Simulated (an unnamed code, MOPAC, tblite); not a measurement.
# CH3F3Si (methyltrifluorosilane): the zero-point energy at each level's own minimum, rung by rung

CH3F3Si, singlet, SMILES `C[Si](F)(F)F`. Each level relaxes the structure for itself.

Each level gives the zero-point energy at each level's own minimum (kJ/mol). The values are calculated.

```tsv
level	kind	program	value (kJ/mol)
MNDO	semi-empirical	MOPAC	128.0
MNDOD	semi-empirical	MOPAC	126.1
PM7	semi-empirical	MOPAC	109.5
GFN1-xTB	semi-empirical	tblite	114.9
HF/STO-3G	Hartree–Fock	unnamed code	143.7
HF/3-21G	Hartree–Fock	unnamed code	132.1
HF/6-31G* (Cartesian functions)	Hartree–Fock	unnamed code	129.9
PBE/def2-SVP	GGA	unnamed code	117.5
PBE0-D4/def2-TZVP	global hybrid	unnamed code	121.6
B3LYP/6-31G* (Cartesian functions)	global hybrid	unnamed code	122.7
```

Harmonic and unscaled. The values span 109.5 to 143.7 kJ/mol. Without the sets that lack polarisation functions the rows with a basis span only 117.5 to 129.9 kJ/mol.

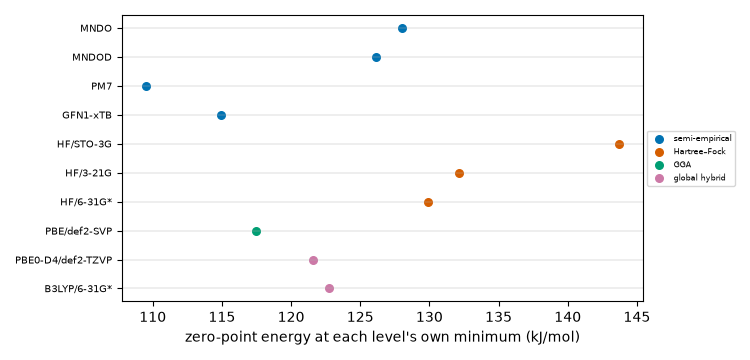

The values of the table, level by level.

The unnamed code was a development build.
